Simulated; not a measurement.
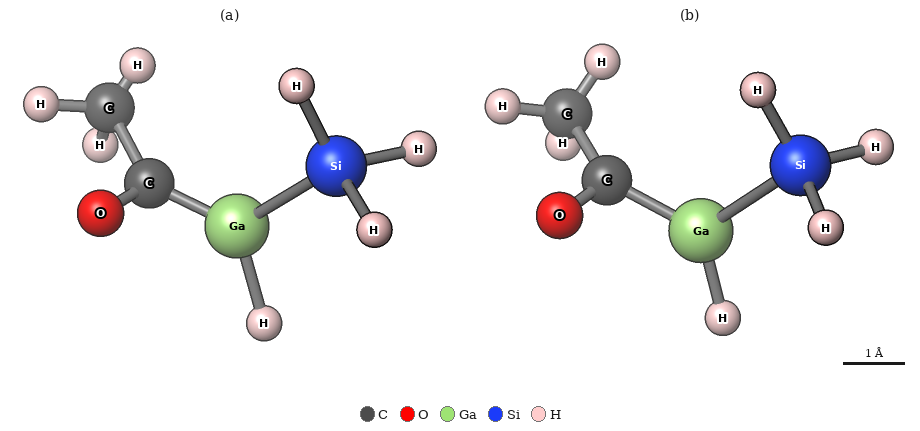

The structure of C$_{2}$H$_{7}$GaOSi (charge +1, multiplicity 2) before (left) and after (right) a relaxation, at one scale.

A ball-and-stick model, seen at a tilt.

Method: UKS revPBE0-d3bj/cc-pVTZ-DK.

The input:
```yaml
crystal:
  periodic: [false, false, false]
  atoms:
    - {symbol: C, position_ang: [-0.437613, -0.148075, 2.211698]}
    - {symbol: C, position_ang: [-0.265155, -0.835633, 0.731654]}
    - {symbol: O, position_ang: [0.522907, -1.865721, 0.732407]}
    - {symbol: Ga, position_ang: [-0.632989, -0.508147, -0.806852]}
    - {symbol: Si, position_ang: [0.853693, 0.982210, -2.136731]}
    - {symbol: H, position_ang: [0.006895, -0.839329, 3.006149]}
    - {symbol: H, position_ang: [-0.218077, 0.659415, 2.206736]}
    - {symbol: H, position_ang: [-1.680960, -0.503319, 2.447132]}
    - {symbol: H, position_ang: [-1.734780, -1.368830, -1.815666]}
    - {symbol: H, position_ang: [2.157203, 1.448640, -1.235161]}
    - {symbol: H, position_ang: [1.515042, 0.348235, -3.665020]}
    - {symbol: H, position_ang: [0.103423, 2.156103, -2.762272]}
basis:
  gaussian: {orbitals: cc-pVTZ-DK}
total_charge: 1
magnetization: {spin_polarized: true, initial_magnetization: 1}
hamiltonian: {xc: {name: revPBE0}, dispersion: d3bj}
relax: {f_tol: 0.0001, max_steps: 2}
output: {forces: true}
```

Run as
```bash
dft run in.yaml --threads 4 --pin off --events-out ev --progress --plain --max-ram 10444MiB
```

Question: Describe what moved and what it gained.

Answer: The relaxation stopped without meeting its thresholds, so the last structure isn't shown to be converged. The input was poor on purpose: steps. The atom that moves furthest after the best rigid fit is H11 (0.19 Å). By element the largest moves are H 0.19 Å, Si 0.14 Å, C 0.11 Å, Ga 0.11 Å, O 0.06 Å. Some distances before and after: Si5–H11 1.782 → 1.522 Å, C1–H7 0.837 → 1.033 Å, Ga4–H9 1.724 → 1.555 Å, C1–H8 1.314 → 1.163 Å. Bond angles that change, for instance: H11–Si5–H12 96.0° → 106.3°, H6–C1–H8 94.6° → 104.7°, H10–Si5–H11 106.0° → 114.5°. After 1 geometry step the energy has fallen by 499.4 kJ/mol. The largest force component goes from 22 to 7.4 eV/Å. The run took 29 s on 4 threads of Arm Neoverse V2, on a shared host.
